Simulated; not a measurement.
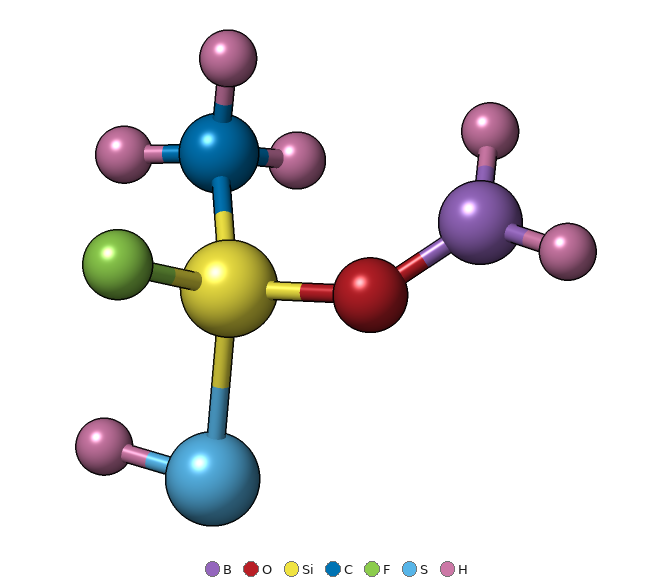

Simulated data, not a measurement (program: the program).

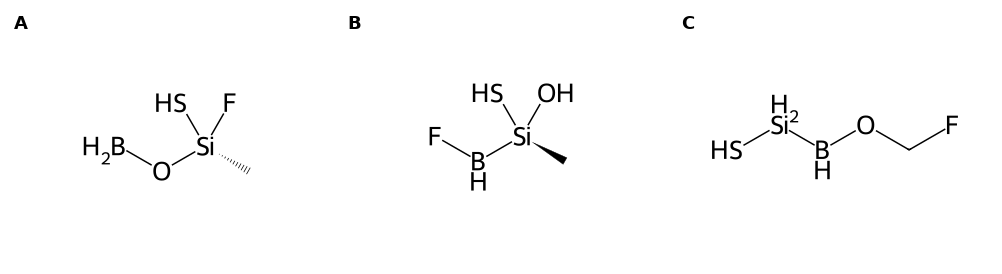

> Which structural formula matches the 3D model?

A, `BO[Si@](C)(F)S`.

Time and hardware: 3 timed runs behind this needed 25 to 75 s of wall time each, on 2 threads of AMD EPYC 7R13, plus one NVIDIA H100 GPU for one of the runs. Shared hosts and GPUs; development build.
